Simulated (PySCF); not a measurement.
# MoSCl2O (SMILES [O]=[Mo](=[S])([Cl])[Cl]) at 3 levels

Wanted: a comparison of 3 runs (HF/STO-3G, HF/def2-TZVP, B3LYP/def2-SVPD) of MoSCl2O. Input form: a Python script.

Program for the calculation: PySCF 2.14.0.

### Step 1. Starting point

MoSCl2O: 5 atoms, total charge 0, spin state singlet. As SMILES, `[O]=[Mo](=[S])([Cl])[Cl]`. The coordinates come from a PBE0-D4/def2-TZVP relaxation.

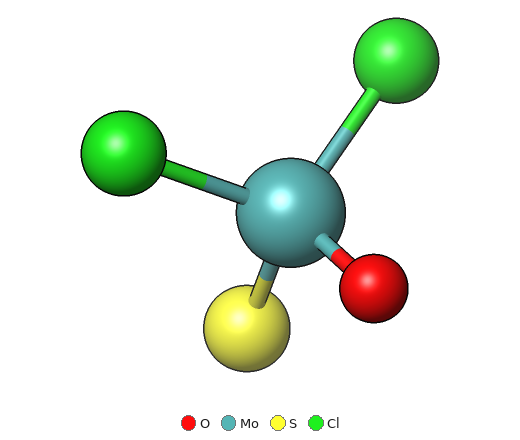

The structure, seen from a chosen angle (oxygen red, molybdenum teal, sulfur yellow, chlorine green).

### Step 2. Energy and forces at HF/STO-3G (run 1)

File calc.py:

```python
# [O]=[Mo](=[S])([Cl])[Cl]
import pyscf.grad
from pyscf import gto

molecule = gto.M(
    atom='''
O      0.013417    -0.156469     3.286234
Mo     0.016063    -0.032314     0.155147
S      2.828353    -2.504265    -1.122875
Cl    -3.728052    -1.337548    -1.303911
Cl     0.964327     3.891324    -1.092640
''',
    unit='bohr',
    basis='sto-3g',
    charge=0,
    max_memory=1860,
    verbose=4,
)

hf = molecule.RHF()
hf.conv_tol = 1e-10
hf.kernel()
if not hf.converged:
    hf = hf.newton().run(hf.mo_coeff, hf.mo_occ)

e_tot = hf.e_tot
print('E(%s) = %.9f' % ('HF', e_tot))
grad = hf.Gradients().kernel()
hf.analyze()
```

Launch:

```bash
OMP_NUM_THREADS=1 python calc.py
```

What it wrote:

```text
PySCF version 2.14.0

[... 91 lines left out ...]
Two-electron Coulomb Energy =         3047.901668016934309
[... 13 lines left out ...]
MO #11  energy= -15.4374429860731  occ= 2
[... 11 lines left out ...]
MO #23  energy= -7.80714003550246  occ= 2
[... 11 lines left out ...]
MO #35  energy= -1.21521171459791  occ= 2
[... 11 lines left out ...]
MO #47  energy= -0.394462770856632 occ= 2
[... 11 lines left out ...]
MO #59  energy= 0.662933427739822  occ= 0
[... 67 lines left out ...]
Dipole moment(X, Y, Z, Debye):  1.36978, -1.25560,  0.64913
```

Wall time 16 s (1 thread of Intel Xeon at 2.50GHz (Skylake/Cascade Lake), shared host); peak memory 0.13 GiB.

### Step 3. Energy and forces at HF/def2-TZVP (core potential) (run 2)

File calc.py:

```python
from pyscf import gto, scf

mol = gto.Mole()
mol.atom = '''
O    0.007100  -0.082800   1.739000
Mo   0.008500  -0.017100   0.082100
S    1.496700  -1.325200  -0.594200
Cl  -1.972800  -0.707800  -0.690000
Cl   0.510300   2.059200  -0.578200
'''
mol.max_memory = 1860
mol.spin = 0
mol.basis = 'def2-tzvp'
mol.verbose = 4
mol.ecp = {'Mo': 'def2-svp'}
mol.charge = 0
mol.build()

myscf = scf.RHF(mol)
myscf.conv_tol = 1e-10
myscf.kernel()
if not myscf.converged:
    myscf = myscf.newton().run(myscf.mo_coeff, myscf.mo_occ)

energy = myscf.e_tot
print('E = %.10f Eh' % energy)
grad = myscf.nuc_grad_method().kernel()
myscf.analyze()
```

Launch:

```bash
OMP_NUM_THREADS=1 python calc.py
```

What it wrote:

```text
PySCF version 2.14.0

[... 119 lines left out ...]
MO #23  energy= -1.10881506294524  occ= 2
[... 31 lines left out ...]
MO #55  energy= 0.429385399793952  occ= 0
[... 31 lines left out ...]
MO #87  energy= 1.37272429643734   occ= 0
[... 31 lines left out ...]
MO #119 energy= 2.15008733896811   occ= 0
[... 31 lines left out ...]
MO #151 energy= 3.28346668181111   occ= 0
[... 32 lines left out ...]
WARN: Weak orthogonality for localized orbitals 4.2248498189116625e-08
[... 191 lines left out ...]
Dipole moment(X, Y, Z, Debye): -0.00923,  0.05148, -1.07285
```

It took 2.8 min on 1 thread of Intel Xeon at 2.50GHz (Skylake/Cascade Lake), shared host; peak memory 1.2 GiB.

### Step 4. Energy and forces at B3LYP/def2-SVPD (core potential) (run 3)

File job.py:

```python
# [O]=[Mo](=[S])([Cl])[Cl]
import pyscf.grad
from pyscf import gto, dft

mol = gto.M(
    atom='''
O    0.007100  -0.082800   1.739000
Mo   0.008500  -0.017100   0.082100
S    1.496700  -1.325200  -0.594200
Cl  -1.972800  -0.707800  -0.690000
Cl   0.510300   2.059200  -0.578200
''',
    verbose=4,
    ecp={'Mo': 'def2-svp'},
    basis='def2-svpd',
    max_memory=1860,
)

mf = dft.RKS(mol)
mf.xc = 'b3lyp'
mf.conv_tol = 1e-10
mf.grids.level = 5
mf.kernel()
if not mf.converged:
    mf = mf.newton().run(mf.mo_coeff, mf.mo_occ)

energy = mf.e_tot
print('E = %.10f Eh' % energy)
grad = mf.Gradients().kernel()
mf.analyze()
```

Launch:

```bash
OMP_NUM_THREADS=1 python job.py
```

What it wrote:

```text
PySCF version 2.14.0

[... 114 lines left out ...]
MO #13  energy= -7.26338250214511  occ= 2
[... 24 lines left out ...]
MO #38  energy= -0.146226497089195 occ= 0
[... 24 lines left out ...]
MO #63  energy= 0.206925976273906  occ= 0
[... 24 lines left out ...]
MO #88  energy= 0.536715389902983  occ= 0
[... 24 lines left out ...]
MO #113 energy= 1.02315529691972   occ= 0
[... 24 lines left out ...]
MO #138 energy= 38.926456026863    occ= 0
[... 146 lines left out ...]
Dipole moment(X, Y, Z, Debye): -0.07858,  0.10504, -0.85673
```

Wall time 2.1 min (1 thread of Intel Xeon at 2.50GHz (Skylake/Cascade Lake), shared host); peak memory 1.5 GiB.

### Step 5. All runs side by side

```
run                             level  core potential  integration grid   energy (Eh)  dipole moment (D)  HOMO energy (eV)  LUMO energy (eV)  wall time
  1                         HF/STO-3G               –                 –  -5312.373049               1.97             -8.49              2.65       16 s
  2     HF/def2-TZVP (core potential)        def2-svp                 –  -1459.100659               1.07            -11.27             -0.76    2.8 min
  3  B3LYP/def2-SVPD (core potential)        def2-svp                 5  -1461.815495               0.87             -8.25             -4.26    2.1 min
```

### Step 6. What came out

| quantity | value |
| --- | --- |
| run 3: total energy | -1461.81550 Eh |
| run 3: dipole moment | 0.87 D |
| run 3: HOMO energy | -8.25 eV |
| run 3: LUMO energy | -4.26 eV |
| run 3: HOMO–LUMO gap | 3.99 eV |
| run 3: largest force on an atom | 0.952 eV/Å |

What this shows: The dipole moment runs from 0.87 D (B3LYP/def2-SVPD) to 1.97 D (HF/STO-3G). The two ends differ in method and basis and treatment of relativity. The HOMO–LUMO gap runs from 3.99 eV (B3LYP/def2-SVPD) to 11.14 eV (HF/STO-3G). Some runs of one species differ in core potentials or relativity; totals across that change don't compare. In run 1 the basis is minimal, so dipoles, gaps and forces are rough. In run 1 relativity is left out where basis or elements ask for it. All runs together took 5.2 min, the longest 2.8 min.
